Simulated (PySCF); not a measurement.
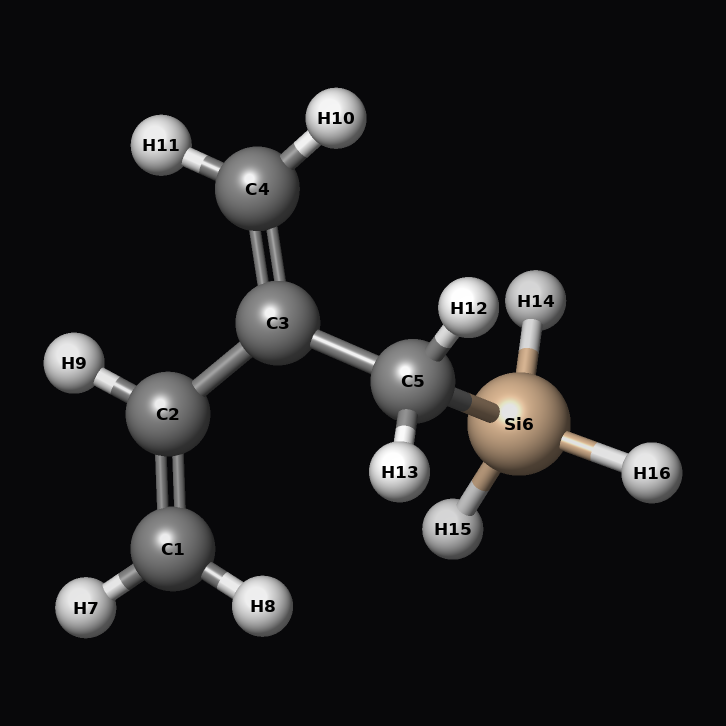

Computed geometry: GFN2-xTB optimisation. No frequency run is at hand to confirm it as a minimum. Properties computed with B3LYP/pcJ-1 indirect spin-spin coupling, non-relativistic, gas phase (PySCF 2.14.0). Isotopes: 13C, 1H, 29Si.

Give the spin–spin coupling constants of these pairs, with the number of bonds between them: C5/Si6, Si6/H14, Si6/H15, Si6/H16, C3/Si6, Si6/H13, Si6/H12, C2/Si6, C4/Si6.

```csv
pair,bonds apart,J (Hz)
"C5, Si6",1,−45.3
"Si6, H14",1,−216.7
"Si6, H15",1,−214.6
"Si6, H16",1,−199.8
"C3, Si6",2,5.4
"Si6, H13",2,6.9
"Si6, H12",2,6.9
"C2, Si6",3,−1.6
"C4, Si6",3,−4.2
```

The geometry is semi-empirical. Around Si such bond lengths and angles can be off by a tenth of an ångström or more and by several degrees, and values that hang on the shape move with them.

The B3LYP/pcJ-1 indirect spin-spin coupling run behind this (16 atoms in its input) needed 2 min on one thread of Arm Neoverse N1, with a peak memory of 1.1 GiB. The host was shared, so the time is rough.
